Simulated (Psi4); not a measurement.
**Frequency calculation of CH₆Al (charge −1) (part 4 of 4)**

The same run, continued: CH₆Al, charge −1, SMILES [CH3][AlH3-]; SVWN-RPA/pcseg-1, RKS (Psi4 1.11). The geometry was optimised with SVWN-RPA/pcseg-1 (4 decimals).

Geometry of the input (Å):
```
C  -0.1822  0.1094  -1.0307
Al 0.1673  -0.1007  0.9500
H  -0.5209  -0.8415  -1.4915
H  0.7289  0.4305  -1.5767
H  -0.9673  0.8674  -1.2314
H  -0.8132  0.9161  1.8154
H  1.7463  0.2631  1.2942
H  -0.1341  -1.6596  1.4224
```

## Standard output
```
Warning: thermodynamics relations excluded imaginary frequencies: ['155.0080i']
Warning: used thermodynamics relations inappropriate for low-frequency modes: ['404.9827' '405.8781' '523.2036']
total energy -283.16719296 hartree = -7705.37179 eV
wavenumbers / cm^-1: [-155.   405.   405.9  523.2  675.1  675.5  717.1  717.3  734.7 1101.
 1378.  1378.2 1616.4 1616.5 1665.7 2942.1 3042.2 3042.5]
ZPVE: 0.05156944 Eh
ENTHALPY: -283.11042418 Eh
GIBBS FREE ENERGY: -283.14050117 Eh
CURRENT ENERGY                                   -283.1671929630
CURRENT REFERENCE ENERGY                         -283.1671929630
DD SOLVATION ENERGY                                 0.0000000000
DFT FUNCTIONAL TOTAL ENERGY                      -283.1671929630
DFT TOTAL ENERGY                                 -283.1671929630
DFT VV10 ENERGY                                     0.0000000000
DFT XC ENERGY                                     -25.4258355070
ENTHALPY                                         -283.1104241816
ENTHALPY CORRECTION                                 0.0567687814
GIBBS FREE ENERGY                                -283.1405011699
GIBBS FREE ENERGY CORRECTION                        0.0266917931
GRID ELECTRONS ALPHA                               12.9999959774
GRID ELECTRONS BETA                                12.9999959774
GRID ELECTRONS TOTAL                               25.9999919548
NUCLEAR REPULSION ENERGY                           55.2569566634
ONE-ELECTRON ENERGY                              -507.1740849267
PCM POLARIZATION ENERGY                             0.0000000000
PE ENERGY                                           0.0000000000
SCF ITERATION ENERGY                             -283.1671929630
SCF ITERATIONS                                     10.0000000000
SCF TOTAL ENERGY                                 -283.1671929630
THERMAL ENERGY                                   -283.1113683662
THERMAL ENERGY CORRECTION                           0.0558245968
TWO-ELECTRON ENERGY                               194.1757708074
XC GRID RADIAL POINTS                              75.0000000000
XC GRID SPHERICAL POINTS                          302.0000000000
XC GRID TOTAL POINTS                           174804.0000000000
ZERO K ENTHALPY                                  -283.1156235257
ZPVE                                                0.0515694373
```

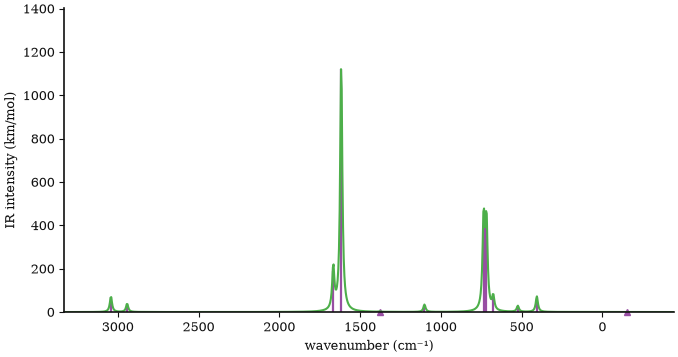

Fig. 1: Harmonic infrared spectrum, unscaled: sticks (degenerate modes added up, dark ones marked on the axis) with a Lorentzian envelope of 16 cm⁻¹ full width, scaled to the tallest stick; imaginary modes are drawn at negative wavenumbers. 18 modes from 155i to 3042 cm⁻¹, 1 imaginary beyond 8i (155i cm⁻¹): a first-order saddle point, if the geometry is stationary. The strongest line is at 1616 cm⁻¹ (1121 km/mol).

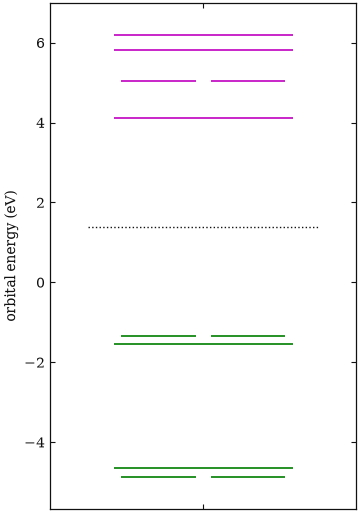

Fig. 2: Orbital energies near the frontier; the dotted line parts filled from empty levels, and levels within 0.02 eV of each other stand side by side. Highest filled −1.35 eV, lowest empty 4.12 eV, 5.47 eV apart.

## Summary

- outcome: converged
- total energy: −283.167193 hartree
- basis functions: 62
- HOMO: −1.35 eV
- LUMO: 4.12 eV
- zero-point energy: 0.051569 hartree
- wavenumbers, lowest and highest: 155i and 3042 cm⁻¹
- wall time: 34 s
- peak memory: 0.37 GiB

## Notes

Also noted for this run: imaginary modes.

Hardware used: one thread of Intel Xeon 6975P-C (Granite Rapids). The host was shared with other jobs.
